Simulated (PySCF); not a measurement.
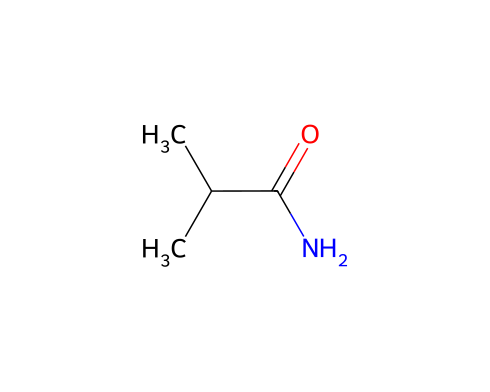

Figure drawn from computed geometries.

A structural formula.

Transcribe the drawing into SMILES.

CC(C)C(N)=O

Give the formula, hydrogens included.

C4H9NO.

An optimisation with PBE0-D3(BJ)/def2-SVP gave a structure of which point group?

C1. Other conformers may differ.

The PBE0-D3(BJ)/def2-SVP geometry optimisation behind this (15 atoms in its input) needed 33 s of wall time on one thread of Intel Xeon at 2.3 GHz. The host was shared, so the time is rough.
